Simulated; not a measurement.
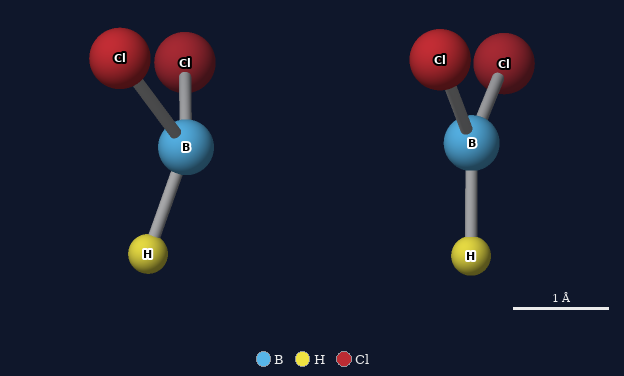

Two geometries of BHCl2, drawn at one scale. One is the start of a relaxation, the other its converged end. The picture is a ball-and-stick view, seen from a free direction.

These are results of an electronic-structure code, RKS PBE0-D4/def2-TZVP, not measurements. (force threshold 0.005 eV/Å; at most 200 steps)

Question: Which of the two is the end point?

Answer: The right one is the relaxed one. Over 6 geometry steps the energy falls by 71.7 kJ/mol. Largest force component: 2.8 eV/Å at the start, under 0.0001 eV/Å at the end. The atom that moves furthest after the best rigid fit is the B atom (0.29 Å). By element the largest moves are B 0.29 Å, H 0.12 Å, Cl 0.09 Å. Among the contacts that change: B–Cl 1.834 → 1.734 Å, B–Cl 1.810 → 1.734 Å, B–H 1.195 → 1.187 Å. Among the angles between lasting bonds that change: H–B–Cl 112.6° → 119.6°, Cl–B–Cl 114.5° → 120.7°, H–B–Cl 114.7° → 119.6°.

Timing: the PBE0-D4/def2-TZVP relaxation behind this (4 atoms in its input) took 6 s of wall time on 4 threads of Arm Neoverse V1. Launch command: `dft run in.yaml --threads 4 --pin off --events-out ev --progress --plain --max-ram 9574MiB`. The host was shared, so the time is rough. The program was a development build.
